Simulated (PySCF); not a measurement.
# Geometry relaxation, with input and output: C2H2F2

- system: C2H2F2 (trans-1,2-difluoroethene)
- method: PBE0-D3(BJ)/def2-SVP geometry optimisation, gas phase (PySCF 2.14.0)

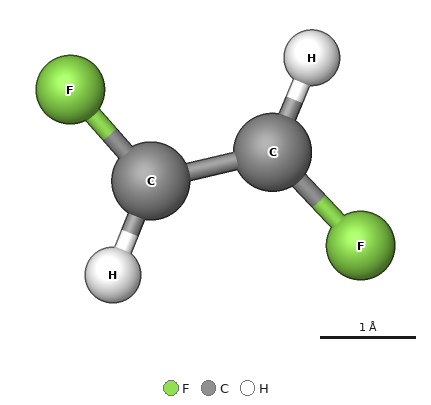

The starting structure (ball-and-stick view, seen at a tilt). Bond lengths as drawn: C–C 1.33 Å, C–F 1.30 to 1.37 Å and C–H 1.07 to 1.08 Å.

**Input**
```
{"job": {"xc": "PBE0", "basis": "def2-SVP", "d3": "d3bj", "grid": 1, "shake": 0.01, "kind": "geom"}, "charge": 0, "multiplicity": 1}
F      1.642900    -0.723730     0.019090
C      0.625100     0.191040    -0.015360
C     -0.649580    -0.198630    -0.002470
F     -1.585390     0.702630    -0.027630
H      0.967910     1.212520    -0.062360
H     -0.976790    -1.213850     0.044060
```

The first line tells a small driver script what to run in PySCF; the rest is the geometry in Å.

Launched with:
```bash
OMP_NUM_THREADS=1 python <driver script> task.json out
```

**Log**
```
step   0  E = -276.55506587  max force = 0.032787
step   1  E = -276.55394284  max force = 0.015816
step   2  E = -276.55615562  max force = 0.009814
step   3  E = -276.55724910  max force = 0.009072
step   4  E = -276.55664739  max force = 0.010147
step   5  E = -276.55759020  max force = 0.002916
step   6  E = -276.55778951  max force = 0.001324
step   7  E = -276.55780636  max force = 0.000272
step   8  E = -276.55781526  max force = 0.000306
optimisation converged
```

**Trajectory as extended XYZ (Å, eV, eV/Å), 9 frames, from step=0 to step=8**
```
6
Properties=species:S:1:pos:R:3:forces:R:3 step=0 energy=-7525.44665
F     1.6429   -0.7237    0.0191   -1.2072   0.9246  -0.0384
C     0.6251    0.1910   -0.0154    0.9515  -1.6860   0.0214
C    -0.6496   -0.1986   -0.0025    1.6472   0.3483   0.0477
F    -1.5854    0.7026   -0.0276   -1.1862   0.8619  -0.0498
H     0.9679    1.2125   -0.0624    0.0626   0.5021  -0.0061
H    -0.9768   -1.2139    0.0441   -0.2679  -0.9509   0.0253
6
Properties=species:S:1:pos:R:3:forces:R:3 step=1 energy=-7525.41609
F     1.2626   -1.0303   -0.5338    0.7387  -0.0369   0.2652
C     0.6718    0.0840   -0.1156   -0.8133   0.0640  -0.4706
C    -0.6192   -0.0382    0.1828   -0.4252   0.0954  -0.0238
F    -1.4549    0.9756    0.4064    0.4942  -0.1919   0.2380
H     1.2355    1.0173   -0.1960    0.1132  -0.1128   0.0373
H    -1.0738   -1.0369    0.2122   -0.1076   0.1822  -0.0461
6
Properties=species:S:1:pos:R:3:forces:R:3 step=2 energy=-7525.47631
F     1.3459   -1.0053   -0.5394    0.0011   0.0083   0.4080
C     0.6551    0.0553   -0.1254   -0.2059   0.2309  -0.5047
C    -0.6360   -0.0534    0.1812    0.0877  -0.2672  -0.1826
F    -1.4089    1.0031    0.4097    0.2439  -0.1440   0.2336
H     1.1929    1.0044   -0.1904    0.0285   0.0151   0.0609
H    -1.1270   -1.0325    0.2203   -0.1553   0.1569  -0.0153
6
Properties=species:S:1:pos:R:3:forces:R:3 step=3 energy=-7525.50606
F     1.3559   -1.0085   -0.4785    0.2203   0.0281  -0.0177
C     0.6402    0.0665   -0.1654   -0.0218  -0.4665  -0.1347
C    -0.6425   -0.0770    0.1499    0.3197   0.3454   0.0670
F    -1.3401    1.0069    0.4563   -0.4267   0.0281   0.0899
H     1.1727    1.0209   -0.2078   -0.0306  -0.0338   0.0154
H    -1.1643   -1.0372    0.2015   -0.0608   0.0988  -0.0199
6
Properties=species:S:1:pos:R:3:forces:R:3 step=4 energy=-7525.48969
F     1.3638   -1.0333   -0.4385   -0.0726   0.0160  -0.1812
C     0.6487    0.0582   -0.1950   -0.0502   0.4223   0.2997
C    -0.6336   -0.0367    0.1404   -0.3441  -0.5218   0.1964
F    -1.4052    0.9797    0.5063    0.3561   0.2293  -0.2603
H     1.2022    1.0003   -0.2359    0.0476  -0.0279  -0.0319
H    -1.1539   -0.9966    0.1787    0.0632  -0.1180  -0.0228
6
Properties=species:S:1:pos:R:3:forces:R:3 step=5 energy=-7525.51534
F     1.3707   -1.0222   -0.4507   -0.0250   0.0038  -0.1220
C     0.6434    0.0564   -0.1845    0.0117   0.0650   0.1499
C    -0.6388   -0.0561    0.1458   -0.0528  -0.1238   0.1076
F    -1.3684    0.9992    0.4861    0.0409   0.0786  -0.1340
H     1.1846    1.0054   -0.2266    0.0088  -0.0084  -0.0048
H    -1.1696   -1.0111    0.1858    0.0165  -0.0153   0.0032
6
Properties=species:S:1:pos:R:3:forces:R:3 step=6 energy=-7525.52077
F     1.3686   -1.0226   -0.4744   -0.0330  -0.0092   0.0345
C     0.6450    0.0485   -0.1684    0.0334   0.0133  -0.0125
C    -0.6381   -0.0601    0.1606    0.0193  -0.0277  -0.0681
F    -1.3584    1.0165    0.4513   -0.0071   0.0103   0.0265
H     1.1840    0.9985   -0.2130   -0.0052   0.0047   0.0018
H    -1.1792   -1.0092    0.1999   -0.0073   0.0087   0.0178
6
Properties=species:S:1:pos:R:3:forces:R:3 step=7 energy=-7525.52123
F     1.3642   -1.0290   -0.4664   -0.0079  -0.0004   0.0096
C     0.6455    0.0478   -0.1699    0.0074  -0.0089   0.0058
C    -0.6389   -0.0574    0.1550    0.0140  -0.0018  -0.0095
F    -1.3564    1.0201    0.4506   -0.0070   0.0066  -0.0027
H     1.1884    0.9957   -0.2135   -0.0005  -0.0023  -0.0045
H    -1.1809   -1.0057    0.2002   -0.0060   0.0068   0.0013
6
Properties=species:S:1:pos:R:3:forces:R:3 step=8 energy=-7525.52147
F     1.3596   -1.0384   -0.4565    0.0046  -0.0009   0.0020
C     0.6466    0.0441   -0.1681   -0.0040  -0.0106   0.0029
C    -0.6396   -0.0533    0.1516    0.0017   0.0104   0.0157
F    -1.3524    1.0285    0.4435   -0.0028   0.0024  -0.0148
H     1.1944    0.9890   -0.2145    0.0033  -0.0043  -0.0021
H    -1.1868   -0.9984    0.2000   -0.0028   0.0030  -0.0038
```

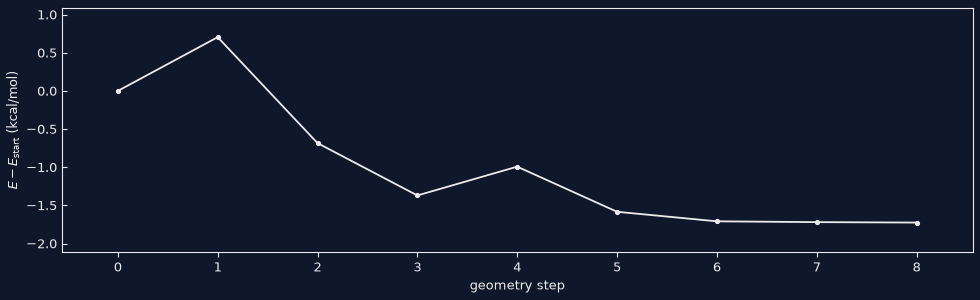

Progress of the relaxation, step by step (steps are counted from 0).

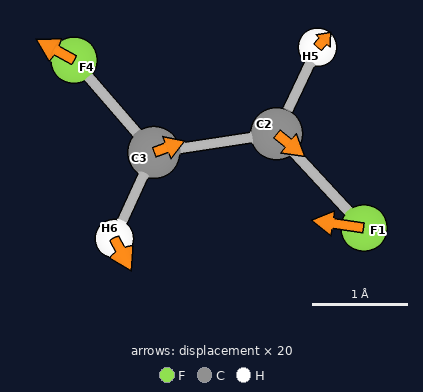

The starting structure with the displacements as orange arrows, magnified 20 times (ball-and-stick view, seen at a tilt). The two geometries are laid on each other by the best rigid fit. After 8 geometry steps the energy has fallen by 1.73 kcal/mol. The largest force component goes from 1.7 to 0.016 eV/Å. The atom that moves furthest after the best rigid fit is F1 (0.029 Å). By element the largest moves are F 0.029 Å, H 0.021 Å, C 0.020 Å. Distances before and after: F1–C2 1.369 → 1.328 Å, C3–F4 1.299 → 1.328 Å, C3–H6 1.068 → 1.093 Å, C2–H5 1.078 → 1.093 Å. (Atoms are counted from 1 in the order of the input.)

**Key numbers**

| quantity | value |
| --- | --- |
| outcome | converged |
| total energy | −276.557815 hartree |
| dipole moment | 0.00 D |
| point group | C2h |
| hardware | 1 CPU thread, shared host |
| wall time | 28 s |
| peak memory | 0.29 GiB |

Hardware: one thread of Intel Xeon at 2.5 GHz. The machine was shared with other jobs.
